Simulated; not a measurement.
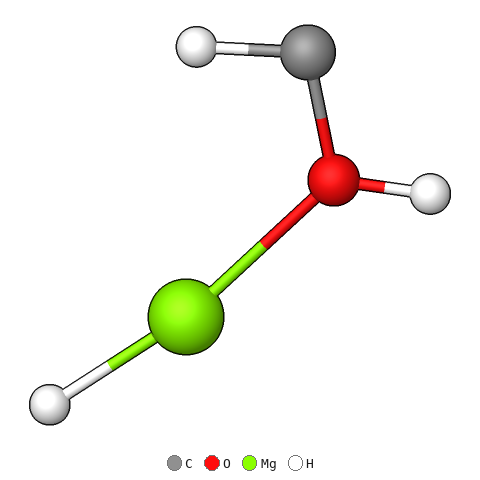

The picture comes from a calculation with the program.

Rendered structure (ball-and-stick style). Every bond is drawn as one stick, whatever its order.

The species has charge +1 and is a spin singlet.

**Count the atoms of each element.**

CH₃MgO⁺, 6 atoms: 1 carbon, 3 hydrogen, 1 magnesium and 1 oxygen.

**Give the symmetry (Schoenflies symbol).**

Cs.

The PBE0-D4/def2-TZVP run behind this (6 atoms in its input) took 17 s on 2 threads of Arm Neoverse V2. The host was shared, so the time is rough. The program was a development build.
